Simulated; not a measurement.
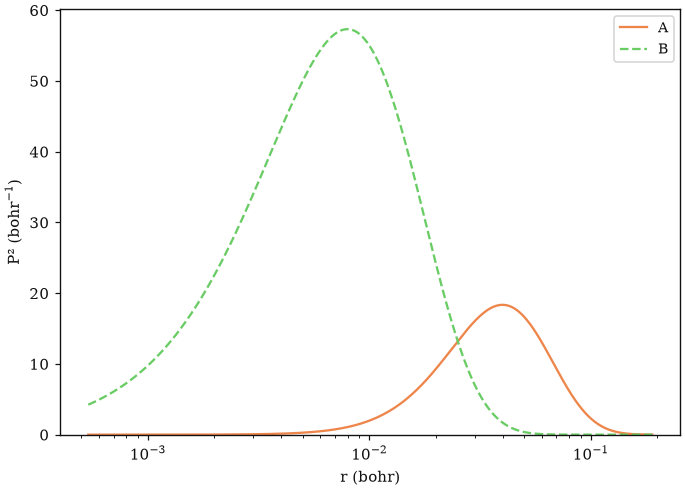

The Np⁸⁵⁺ ion; electrons: [He] 2s2 2p4 (high spin). Theory: scalar-relativistic Kohn-Sham, SCAN, spin-polarised, spherical densities, finite nucleus (computed with the in-house radial solver).

The plot shows the radial probability densities P² of 2p up and 1s up.

Q: Which curve belongs to which orbital?

Answer: A is 2p up; B is 1s up. 1s up: outer maximum at 0.00796 bohr, ⟨r⟩ = 0.0134 bohr, 0 nodes, eigenvalue −129.1 keV; 2p up: outer maximum at 0.0400 bohr, ⟨r⟩ = 0.0512 bohr, 0 nodes, eigenvalue −27.73 keV.

Time and hardware: the run behind this took 0.19 s of wall time on one thread (processor not recorded).
